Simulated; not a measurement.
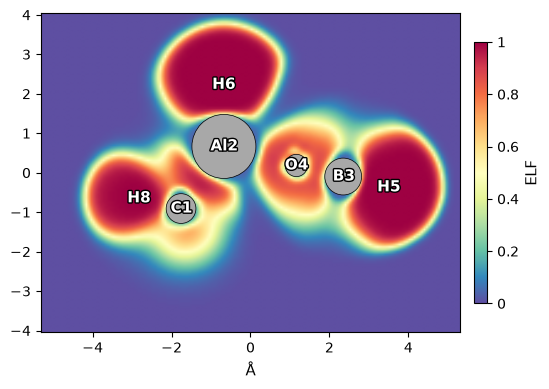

Figure. CH5AlBO (SMILES [BH+][O][AlH][CH3]) (charge +1). Electron localisation function on the plane of atoms O4, Al2 and H6. Grey discs cover the atomic cores.

Geometry: PBE0-D3(BJ)/def2-SVP.

All numbers below come from isolated molecule in a Gaussian basis; Kohn-Sham density functional theory, functional PBE0.

```json
{"atom": "C", "x (Å)": "1.1210", "y (Å)": "-1.6948", "z (Å)": "-1.8862"}
{"atom": "Al", "x (Å)": "-0.1981", "y (Å)": "-1.4942", "z (Å)": "-0.5159"}
{"atom": "B", "x (Å)": "0.7251", "y (Å)": "0.6169", "z (Å)": "1.5846"}
{"atom": "O", "x (Å)": "0.3803", "y (Å)": "-0.2068", "z (Å)": "0.7537"}
{"atom": "H", "x (Å)": "1.0619", "y (Å)": "1.4167", "z (Å)": "2.3901"}
{"atom": "H", "x (Å)": "-1.5936", "y (Å)": "-1.9691", "z (Å)": "-0.0011"}
{"atom": "H", "x (Å)": "1.3027", "y (Å)": "-0.7426", "z (Å)": "-2.4124"}
{"atom": "H", "x (Å)": "0.8031", "y (Å)": "-2.4378", "z (Å)": "-2.6344"}
{"atom": "H", "x (Å)": "2.0866", "y (Å)": "-2.0275", "z (Å)": "-1.4695"}
```

> Read the bonding off the picture.

- The plane passes through C, Al, B, O and H nuclei.
- B–O (1.22 Å): the ELF peaks at about 0.85 between the atoms: a polar covalent bond.
- Al–O (1.90 Å): the ELF peaks at about 0.90 in the valence shell of O, 0.6 Å from its nucleus, and is about 0.45 at the midpoint.
- C–Al (1.91 Å): the ELF peaks at about 0.95 between the atoms; a polar covalent bond.
- C–H (1.10 Å): the ELF climbs to about 1 towards the hydrogen, as it does in any bond to H: an ordinary covalent bond to hydrogen.
- B–H (1.18 Å): the ELF climbs to about 1 towards the hydrogen (an ordinary covalent bond to hydrogen).
- The ELF also peaks beside O4, away from the bonds: lone-pair regions.

Timing: the run behind this (9 atoms in its input) needed 2.8 s on 2 threads of Intel Xeon Platinum 8559C (Emerald Rapids). Command: `dft run input.yaml --threads 2 --pin off --max-ram 4350MiB --events-out events.jsonl --progress --plain --runs-dir runs`. The host was shared with other jobs. The program was a development build.
